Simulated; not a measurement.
# TiO2 monolayer (2H): a soft mode frozen in

Wanted: the energy along a soft mode of TiO2 monolayer (2H) and the structure at the end.

Program: an electronic-structure code. Level of theory: DFT LDA, scalar-relativistic, plane waves, PAW. Results are calculated unless marked as measured.

### Step 1. The structure

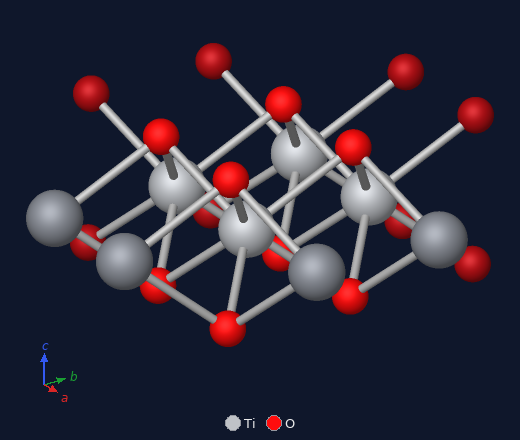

The cell as given, slightly off an axis (titanium light grey, oxygen red). 2×2×1 cells are drawn. Some periodic images of atoms are drawn too.

The cell holds 3 atoms: 1 Ti and 2 O. Cell: a = 2.824 Å, b = 2.824 Å, c = 28.700 Å, α = 90.0°, β = 90.0°, γ = 120.0°. Vacuum lies along c.

### Step 2. Response at finite wavevector

The cell comes from relaxations at this level that are not shown. Stability and thermal properties need the whole zone. Linear response on a 6×6×1 q mesh gives force constants as far as a supercell of that size would.

input.yaml reads:

```yaml
crystal:
  lattice:
    - [2.8240035933, 0.0, 0.0]
    - [-1.4120017967, 2.4456588521, 0.0]
    - [0.0, 0.0, 28.7]
  atoms:
    - { symbol: Ti, position: [0.3333333333, 0.6666666667, 0.3484320557] }
    - { symbol: O, position: [0.6666666667, 0.3333333333, 0.3871158937] }
    - { symbol: O, position: [0.6666666667, 0.3333333333, 0.3097482178] }
  periodic: [true, true, false]
kpoints:
  mp_grid: { grid: [12, 12, 1] }
hamiltonian:
  xc: lda
scf:
  occupations: { method: fixed }
output:
  eigenvalues: true
phonons:
  method: dfpt
  dielectric: true
  raman: true
  qmesh: [6, 6, 1]
  temperatures: { t_max: 1000, t_step: 50 }
  qpath:
    path:
      - [0.0, 0.0, 0.0]
      - [0.5, 0.0, 0.0]
      - [0.33333333, 0.33333333, 0.0]
      - [0.0, 0.0, 0.0]
    npoints: 10
  isolated: true
```

Launch:

```sh
$ dft run input.yaml --threads 8 --pin off --max-ram 14336MiB --backend cpu --events-out ev --progress --plain --runs-dir out
```

Numbers of over 12 decimals in the logs are rounded to 6 here.

The program printed:

```text
Warning: phonons: the dynamical matrix that this run interpolates holds no multipole term above the dipole-dipole one, and a site of this crystal is no centre of inversion, so its interpolated transverse optical and acoustic branches and sound speeds can stay off near Gamma, and the density of states and the thermodynamics with them. What a run solves at a wave vector of phonons.qpoints, Gamma apart, where the deck admits one, is free of this, and under fd what a larger phonons.supercell samples
Warning: phonons.dielectric: true without phonons.rigid_motions: the static dielectric tensor ε⁰ will be withheld (ε∞, Z* and the rows of modes are given); for a crystal or a slab, whose only rigid motions are the translations, set phonons.rigid_motions: translations
Warning: crystal.symmetry: narrowed to the stabiliser of the run's FFT grids — unitary ops 12 → 6. A phonons.method: dfpt run fills in the rows of the dynamical matrix that it does not solve by its symmetry operations, which is exact only for operations that map its FFT grids onto themselves: filled in by any other, the frequencies could depend on the order in which like atoms are typed, or, by more than the grids' own error, on where the crystal sits among the grids' points. Excluded: 6 operations. The run can therefore solve more perturbations, solve them on more k-points, or both, and cost more. [rest of the remark cut]
Engine: dft, x86_64-unknown-linux-gnu
Pseudopotentials: kind: paw
Pseudopotential: Ti, paw, valence charge 12, recommended cutoff 420 eV (normal), Ti.paw
Pseudopotential: O, paw, valence charge 6, recommended cutoff 420 eV (normal), O.paw
Functional definition: SPW92
  exchange = slater_x
  correlation = pw_c
Crystal: 3 atoms, lattice volume = 198.218 Å³
Basis set: ecut = 420 eV, 3899 PW (Γ), exchange–correlation on 40×40×384 points (8 copies of the dense FFT grid, shifted against one another)
Bands: 16, of which v1, the nominal top of the filled ones, is band 12 counted from 1 (11 counted from 0)
Symmetry: 12 space group operations
k-points: 43 of 144 (irreducible under 2 space group operations, time reversal used)
Non-local potential: Ti, projectors of the file, l = 0: 3, l = 1: 2, l = 2: 3, l = 3: 1
Non-local potential: O, projectors of the file, l = 0: 2, l = 1: 2, l = 2: 1
PAW form: soft (Blöchl's): semilocal exchange-correlation on the pseudo side does not see the compensation charge
PAW frozen core: Ti, regenerated for the run's functional, and the local potential with it (the file was generated under x = pbe(κ = 0.804, μ = 0.219515), c = pbe(β = 0.066725))
PAW frozen core: O, regenerated for the run's functional, and the local potential with it (the file was generated under x = pbe(κ = 0.804, μ = 0.219515), c = pbe(β = 0.066725))
PAW one-centre angular grid: Ti, 590 points (default); XC on 64 Gauss nodes
PAW one-centre angular grid: O, 110 points (default); XC on 64 Gauss nodes
Initial density: superposition of atomic densities (neutral atoms: chi_scale 0, normalization atom), corrected by the library's trained network
Initial wavefunctions: pseudopotential atomic-orbital guess
Functional: x = slater, c = lda
SCF iter   1: F=—  HF=-3563.291529 eV  |F-HF|=—  |Δ(HF+E_count)|=         —  Δρ=9.03e-3  dr2=1.05e-1  ethr=1.77e-3  ⟨swp⟩=7.3  Hψ=4547  notcnv=0  defer=76
preconditioner: auto → none  [insulator: Δε(μ)=1.105 eV  Ē_g=9.854 eV  n_scr=16 (ndim 8)  ℏωp=10.5 eV  f_vac=0.820  ε∞_Penn≈2.1]
SCF iter   2: F=—  HF=-3563.295407 eV  |F-HF|=—  |Δ(HF+E_count)|=   3.88e-3  Δρ=9.30e-3  dr2=1.93e-1  ethr=4.39e-4  ⟨swp⟩=3.4  Hψ=1909  notcnv=0  defer=75
SCF iter   3: F=—  HF=-3563.266065 eV  |F-HF|=—  |Δ(HF+E_count)|=   2.93e-2  Δρ=3.27e-3  dr2=1.43e-2  ethr=4.39e-4  ⟨swp⟩=3.1  Hψ=1200  notcnv=0  defer=77
SCF iter   4: F=—  HF=-3563.263685 eV  |F-HF|=—  |Δ(HF+E_count)|=   2.38e-3  Δρ=9.37e-4  dr2=6.13e-4  ethr=5.97e-5  ⟨swp⟩=3.2  Hψ=1340  notcnv=0  defer=85
SCF iter   5: F=—  HF=-3563.263718 eV  |F-HF|=—  |Δ(HF+E_count)|=   3.36e-5  Δρ=1.55e-4  dr2=1.50e-5  ethr=2.55e-6  ⟨swp⟩=3.3  Hψ=1531  notcnv=0  defer=86
SCF iter   6: F=—  HF=-3563.263732 eV  |F-HF|=—  |Δ(HF+E_count)|=   1.41e-5  Δρ=3.55e-5  dr2=1.36e-6  ethr=6.24e-8  ⟨swp⟩=3.4  Hψ=1581  notcnv=0  defer=86
SCF iter   7: F=—  HF=-3563.263809 eV  |F-HF|=—  |Δ(HF+E_count)|=   7.71e-5  Δρ=8.11e-6  dr2=4.90e-8  ethr=5.69e-9  ⟨swp⟩=3.5  Hψ=1571  notcnv=0  defer=79
SCF iter   8: F=—  HF=-3563.263810 eV  |F-HF|=—  |Δ(HF+E_count)|=   6.37e-7  Δρ=1.72e-6  dr2=3.13e-9  ethr=2.04e-10  ⟨swp⟩=3.8  Hψ=1394  notcnv=0  defer=79
SCF iter   9: F=-3563.263810 eV  HF=-3563.263810 eV  |F-HF|=1.18e-11  |Δ(HF+E_count)|=   1.68e-9  Δρ=1.48e-7  dr2=1.94e-11  ethr=1.00e-12  ⟨swp⟩=17.7  Hψ=7788  notcnv=0
SCF 1 converged in 9 iterations: F = -3563.263810 eV  dr2 = 1.94e-11
  greatest PAW one-centre occupation: 0.999 electrons in one spin orbital (limit 2), on the Ti atom at site 0 (counted from 0), in its partial waves of l = 0
DFPT response loops at Γ: preconditioner auto → none (the input reference at scf.mixing.eps_inf says where Resta's filter doesn't serve); β = 0.50; Broyden in place of MSR1
── the response to a field inside a basis, on 12×12×1 k-points: an SCF that follows is theirs, and a resumed run solves both again ──
Bands: 13, of which v1, the nominal top of the filled ones, is band 12 counted from 1 (11 counted from 0)
k-points: 42 of 144 (irreducible under 2 space group operations, time reversal used)
Initial density: handed on by an earlier stage of this run
Initial wavefunctions: pseudopotential atomic-orbital guess (no wavefunctions were taken with the density)
Eigensolver: Dense (42 Hₖ)
SCF iter   1: F=—  HF=-3563.267191 eV  |F-HF|=—  |Δ(HF+E_count)|=         —  Δρ=2.53e-4  dr2=2.59e-5  ethr=1.00e-1
preconditioner: auto → none  [insulator: Δε(μ)=1.175 eV  Ē_g=7.747 eV  n_scr=16 (ndim 8)  ℏωp=10.5 eV  f_vac=0.816  ε∞_Penn≈2.9]
SCF iter   2: F=—  HF=-3563.267186 eV  |F-HF|=—  |Δ(HF+E_count)|=   4.86e-6  Δρ=1.40e-4  dr2=3.37e-5  ethr=1.08e-7
SCF iter   3: F=—  HF=-3563.267188 eV  |F-HF|=—  |Δ(HF+E_count)|=   1.80e-6  Δρ=1.50e-4  dr2=4.26e-5  ethr=1.08e-7
SCF iter   4: F=—  HF=-3563.267181 eV  |F-HF|=—  |Δ(HF+E_count)|=   6.84e-6  Δρ=2.02e-5  dr2=3.10e-7  ethr=1.08e-7
SCF iter   5: F=—  HF=-3563.267181 eV  |F-HF|=—  |Δ(HF+E_count)|=   2.45e-8  Δρ=3.01e-6  dr2=4.91e-9  ethr=1.29e-9
SCF iter   6: F=-3563.267181 eV  HF=-3563.267181 eV  |F-HF|=6.46e-11  |Δ(HF+E_count)|=  7.99e-10  Δρ=3.06e-7  dr2=8.66e-11  ethr=2.05e-11
SCF 1 converged in 6 iterations: F = -3563.267181 eV  dr2 = 8.66e-11
DFPT response loops at Γ: mixed as the last ones told, above
DFPT response loops at Γ: mixed as the last ones told, above
NSCF: frozen V_eff on 19 k-points
NSCF: frozen V_eff on 156 k-points
DFPT response loops at q = (0, 0.166667, 0) (fractional): mixed as the last ones told, above
NSCF: frozen V_eff on 156 k-points
DFPT response loops at q = (0, 0.333333, 0) (fractional): mixed as the last ones told, above
NSCF: frozen V_eff on 86 k-points
DFPT response loops at q = (0, -0.5, 0) (fractional): mixed as the last ones told, above
NSCF: frozen V_eff on 288 k-points
DFPT response loops at q = (0.166667, 0.166667, 0) (fractional): mixed as the last ones told, above
NSCF: frozen V_eff on 288 k-points
DFPT response loops at q = (0.166667, 0.333333, 0) (fractional): mixed as the last ones told, above
NSCF: frozen V_eff on 156 k-points
DFPT response loops at q = (0.333333, 0.333333, 0) (fractional): mixed as the last ones told, above
SCF converged after 9 iterations
Free energy (F): -3563.263810 eV
Harris-Foulkes:  -3563.263810 eV  (|F-HF|=1.18e-11)
Internal energy: -3563.263810 eV  (E = F + TS)
E sigma→0 (E₀):  -3563.263810 eV
Fermi energy:    -8.890099 eV
--- Per-component energies (eV) ---
  E_band       = -617.647512
  E_kinetic    = 622.412466
  E_local      = -47721.069444  (includes V_loc(G=0)·N_el)
  E_nonlocal   = 107.642003
  E_hartree    = 23462.310796
  E_xc         = -242.591834
  E_vxc        = -309.321271  (∫ρ·V_xc dr)
  E_paw        = -1291.014977  (= ΣΔE_a)
  E_vpaw       = -241.937858  (= ΣTr[D̂ρ^β])
  E_aug_tail   = 0.005121  (compensation charges beyond the density's cutoff)
  E_ewald      = 21498.522267
  E_core_change = 0.519793  (= ΣΔE_core)
  E_smearing   = -0.000000  (= −TS)
  E_closure    = -0.000000  (closes the sum)
  Σ components = -3563.263810   (vs F -3563.263810, Δ=0.00e0)
--- Band table (eV; the first three rows and the last of 43) ---
  k-point 0: bands = [... 8 lower, -11.9366, -10.5108, -10.5108, -9.1977, -5.6259, -4.3864, -4.3864, -4.3739]
  k-point 1: bands = [... 8 lower, -11.8408, -10.7106, -10.6260, -9.0866, -5.8655, -4.4439, -4.4082, -4.2902]
  k-point 2: bands = [... 8 lower, -11.5757, -11.1329, -10.9163, -8.9522, -6.4334, -4.4932, -4.4636, -4.1477]
  k-point 42: bands = [... 8 lower, -11.9560, -11.1724, -10.9618, -9.0995, -7.7135, -5.1204, -3.9227, -3.7784]
--- Phonons (Γ-DFPT): 6 representative perturbations + reference, on 43 of 144 k-points (Σ response iterations 32) ---
  ASR residual: 1.845e-4 → 0.000e0 eV/Å²; symmetrization residual: 8.001e-6 eV/Å²
  The last average, over the group as it would stand without the narrowing to the FFT grids, took up to 3.114e-7 eV/Å² of the zone centre's force constants
  ASR residual per site (eV/Å²): 2.74e-5 1.85e-4 1.84e-4
  Γ frequencies (cm⁻¹): -307.32 -307.32 0.00 0.00 0.00 442.84 442.84 638.51 748.15
  ε∞ (high-frequency dielectric tensor):
        1.967670     0.000000     0.000000
       -0.000000     1.967670     0.000000
        0.000000     0.000000     1.117435
  α∞ (the layer's polarisability for a field applied outside it; Å, Gaussian; ε∞ is over the cell's 28.700 Å):
        2.210036     0.000000     0.000000
       -0.000000     2.210036     0.000000
        0.000000     0.000000     0.268206
  ε⁰ (static dielectric tensor): not given — the deck does not say what the cell's rigid motions are, and on a molecule in a box or a wire the rigid rotations would enter the sum over the modes at Γ. For a crystal or a slab, whose only rigid motions are the translations, set phonons.rigid_motions: translations.
  Born effective charges Z* (e; rows j = field, columns β = displacement):
    site 0:
         4.91905    0.00000    0.00000
        -0.00000    4.91905    0.00000
         0.00000    0.00000    0.63725
    site 1:
        -2.45953    0.00000    0.00000
         0.00000   -2.45953    0.00000
        -0.00000    0.00000   -0.31863
    site 2:
        -2.45953   -0.00000   -0.00000
         0.00000   -2.45953   -0.00000
         0.00000   -0.00000   -0.31863
  Z* charge neutrality: 9.554e-4 e pre-enforcement
  solved inside a basis spanned on kpoints, on 12×12×1 k-points: ε∞ is read to err by 4.3e-3, Z* by 1.7e-2 e (field_mesh: kpoints solves on kpoints); Z* is corrected for what the basis lacks
  Raman tensors (in the event stream and the table raman_tensors.tsv): an entry may err by 7.2e-2 Å², one of the second-order susceptibility by 9.1e-2 pm/V (basis, points and sum rule); their sum over the sites missed zero by 8.444e-5 Å² ahead of its enforcement
  optical modes at Γ without the LO–TO term, one row a degenerate level:
      ω (cm⁻¹)  modes    IR ((D/Å)²/amu)  static Raman (Å⁴/amu)  depolarisation
       -307.32      2             0.0000                16.9638           0.750
        442.84      2            58.2173               137.2861           0.750
        638.51      1             0.4885                 0.0000               —
        748.15      1             0.0000               261.2310           0.111
--- Phonons (arbitrary-q DFPT): 7 irreducible q on the 6×6×1 mesh ---
  q = [0.0000, 0.0000, 0.0000] (star 1, of the zone-centre solve; hermiticity 2.78e-7, symmetrization 1.39e-7, taken by the last average 1.08e-8): -307.32 -307.32 -0.00 0.00 0.00 442.84 442.84 638.51 748.15
  q = [0.0000, 0.1667, 0.0000] (star 6, 9 solved perturbations on 78 of 144 k-point pairs; hermiticity 4.90e-7, symmetrization 6.11e-11, taken by the last average 7.04e-8): -248.77 -246.18 68.95 116.86 223.41 426.97 571.81 660.15 745.64
  q = [0.0000, 0.3333, 0.0000] (star 6, 9 solved perturbations on 78 of 144 k-point pairs; hermiticity 3.37e-7, symmetrization 1.13e-9, taken by the last average 3.31e-8): -238.91 82.29 213.07 256.05 395.59 415.25 485.71 632.63 745.41
  q = [0.0000, -0.5000, 0.0000] (star 3, 9 solved perturbations on 43 of 144 k-point pairs; hermiticity 1.31e-5, symmetrization 1.33e-5, taken by the last average 2.00e-7): -267.89 204.45 255.87 329.37 377.50 450.44 538.82 567.49 744.52
  q = [0.1667, 0.1667, 0.0000] (star 6, 6 solved perturbations in 666 linear systems a pass and spin channel, the states on 144 of 144 k-point pairs; hermiticity 1.17e-7, symmetrization 5.76e-11, taken by the last average 2.07e-8): -234.23 -93.09 213.25 227.56 344.25 409.60 505.30 645.15 744.14
  q = [0.1667, 0.3333, 0.0000] (star 12, 9 solved perturbations on 144 of 144 k-point pairs: no pair is spared here; hermiticity 1.77e-7, symmetrization 0.00e0, taken by the last average 6.79e-8): -277.46 205.56 311.83 326.23 391.47 453.92 477.79 589.26 741.06
  q = [0.3333, 0.3333, 0.0000] (star 2, 6 solved perturbations in 327 linear systems a pass and spin channel, the states on 78 of 144 k-point pairs; hermiticity 5.47e-6, symmetrization 2.00e-6, taken by the last average 5.38e-8): -302.34 246.79 353.73 364.99 441.81 462.41 466.19 539.91 736.57
  sum rule: each row above includes the acoustic sum rule's correction from the zone centre's row sums; it moved no ω² by more than (1.77 cm⁻¹)²
  mesh force constants: q→R imaginary residual 1.39e-16; ASR residual 1.845e-4 → 0.000e0 eV/Å²; symmetrization residual 4.263e-14 eV/Å²
  interpolated dispersion: 31 rows × 9 modes
  density of states and harmonic sums: on the 30×30×1 q-mesh, interpolated from the force constants of a 6×6×1 supercell (with the dipole–dipole term)
  largest difference from the sums on the solved wave vectors: F 2.19e-2 eV, S 3.00e-5 and C_V 7.97e-6 eV/K
  zero-point energy: 0.201511 eV/cell   skipped modes (ω ≤ 0): 128, of them read as no rigid motion or as one in doubt: 125 (1.348e0 modes/cell left out, lowest -307.32 cm⁻¹)   left out of the sums: 1.50e-1 of the cell's modes: C_V's classical limit lies that fraction below 3 k_B per atom; for a crystal, a wire or a layer, F and S can be off by more, and a phonons.interpolated_qmesh denser along its periods is the remedy for the sampling
```

Elapsed: 3.6 min, on 8 threads of Intel Xeon 6975P-C (Granite Rapids), shared host; peak memory 2.1 GiB; 18 min of CPU time.

This step gave:

```
gap on the k-mesh                                       : 1.177 eV
sum-rule residual before enforcement                    : 1.85e-4 eV/Å²
miss of the charge sum rule                             : 9.55e-4 e
estimated error of the dielectric tensor                : 0.004343
estimated error of the Born charges                     : 0.01738 e
lowest frequency on the path                            : -307.3 cm⁻¹
point group                                             : -6m2
highest frequency on the path or at a solved wavevector : 748.2 cm⁻¹
area per atom                                           : 2.302 Å²
highest optical mode at the zone centre (no LO-TO term) : 748.1 cm⁻¹
lowest optical zone-centre mode                         : -307.3 cm⁻¹
largest Born charge (third of the trace)                : 3.492 e
lowest mode on the q mesh (acoustic modes at Γ apart)   : -307.3 cm⁻¹
```

Frequencies (cm⁻¹) solved at each irreducible wavevector; negative means imaginary. Frequencies by wavevector, by row:

| q in reciprocal lattice units | star | mode 1 | mode 2 | mode 3 | mode 4 | mode 5 | mode 6 | mode 7 | mode 8 | mode 9 |
| --- | --- | --- | --- | --- | --- | --- | --- | --- | --- | --- |
| 0 0 0 | 1 | -307.3 | -307.3 | 0 | 0 | 0 | 442.8 | 442.8 | 638.5 | 748.1 |
| 0 0.1667 0 | 6 | -248.8 | -246.2 | 69 | 116.9 | 223.4 | 427 | 571.8 | 660.1 | 745.6 |
| 0 0.3333 0 | 6 | -238.9 | 82.3 | 213.1 | 256.1 | 395.6 | 415.2 | 485.7 | 632.6 | 745.4 |
| 0 -0.5 0 | 3 | -267.9 | 204.4 | 255.9 | 329.4 | 377.5 | 450.4 | 538.8 | 567.5 | 744.5 |
| 0.1667 0.1667 0 | 6 | -234.2 | -93.1 | 213.2 | 227.6 | 344.2 | 409.6 | 505.3 | 645.1 | 744.1 |
| 0.1667 0.3333 0 | 12 | -277.5 | 205.6 | 311.8 | 326.2 | 391.5 | 453.9 | 477.8 | 589.3 | 741.1 |
| 0.3333 0.3333 0 | 2 | -302.3 | 246.8 | 353.7 | 365 | 441.8 | 462.4 | 466.2 | 539.9 | 736.6 |

Interpolated from a 6×6×1 q mesh, with the LO-TO term (at Γ the limit along the path; where Γ stands inside the path, tables give the limit on arrival). Phonon branches along the path, in cm⁻¹:

| point | branch 1 | branch 2 | branch 3 | branch 4 | branch 5 | branch 6 | branch 7 | branch 8 | branch 9 |
| --- | --- | --- | --- | --- | --- | --- | --- | --- | --- |
| Γ | -307 | -307 | 0 | 0 | 0 | 443 | 443 | 638 | 748 |
| M | -268 | 204 | 256 | 329 | 378 | 450 | 539 | 568 | 744 |
| K | -302 | 247 | 354 | 365 | 442 | 462 | 466 | 540 | 737 |
| Γ | -307 | -307 | 0 | 0 | 0 | 443 | 443 | 638 | 748 |

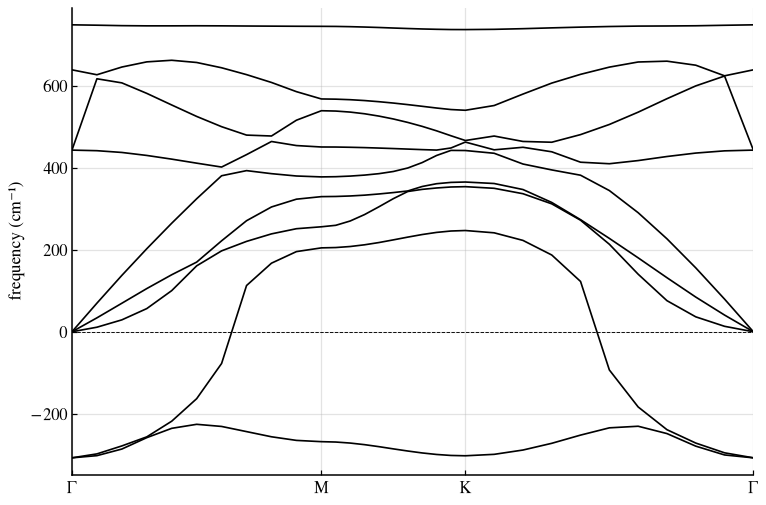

Phonon branches along the path.

Symmetry leaves 7 wavevectors to solve. The lowest mode among them, the acoustic zeros apart, lies at Γ and is imaginary, 307.3i cm⁻¹, so the energy falls along it.

### Step 3. The mode frozen in, largest atomic shift 0 Å

The mode followed lies at Γ with frequency 307.3i cm⁻¹ and is 2-fold degenerate, the softest among the wavevectors solved. At small amplitude the distorted cell has space group no. 1 by a symmetry search on the positions. The undistorted cell that holds it gives the zero of energy on the same k mesh.

input.yaml, the sections that differ from step 2:

```yaml
scf:
  occupations: { method: gaussian, width: 0.02 }
output:
  forces: true
  stress: true
  eigenvalues: true
# crystal, kpoints, hamiltonian: as in step 2
# phonons: removed
```

The program printed:

```text
[...]
Crystal: 3 atoms, lattice volume = 198.218 Å³
Basis set: ecut = 420 eV, 3899 PW (Γ)
Bands: 16, of which v1, the nominal top of the filled ones, is band 12 counted from 1 (11 counted from 0)
Symmetry: 12 space group operations
[...]
k-points: 19 of 144 (time reversal used)
[...]
--- Band table (eV; the first three rows and the last of 19) ---
  k-point 0: bands = [... 8 lower, -11.9365, -10.5108, -10.5108, -9.1976, -5.6258, -4.3864, -4.3864, -4.3739]
  k-point 1: bands = [... 8 lower, -11.8407, -10.7105, -10.6260, -9.0866, -5.8654, -4.4438, -4.4081, -4.2901]
  k-point 2: bands = [... 8 lower, -11.5757, -11.1329, -10.9162, -8.9521, -6.4334, -4.4931, -4.4635, -4.1476]
  k-point 18: bands = [... 8 lower, -12.1477, -11.9656, -10.6472, -9.3144, -7.5052, -5.7804, -3.5292, -3.5126]
[key lines of the parts left out:]
SCF converged after 7 iterations
Free energy (F): -3563.263842 eV
Fermi energy:    -8.301725 eV
P = ½ c Tr σ = -0.0002 N/m
```

It took 1.4 s on 8 threads; peak memory 0.5 GiB; 5.7 s of CPU time.

This step gave:

```yaml
energy_from_the_undistorted_cell: 0 meV/atom
```

(Continued in part 2 of 3.)

[Logs are printed without paths, hosts, clocks, repeated set-up lines and the standing remarks that a program may print on its own settings, such as how far it seeks lower states.]

[Hosts, paths, dates, database ids (printed as entryN), source tags and the programs' standing remarks are cut or masked in the printed files.]
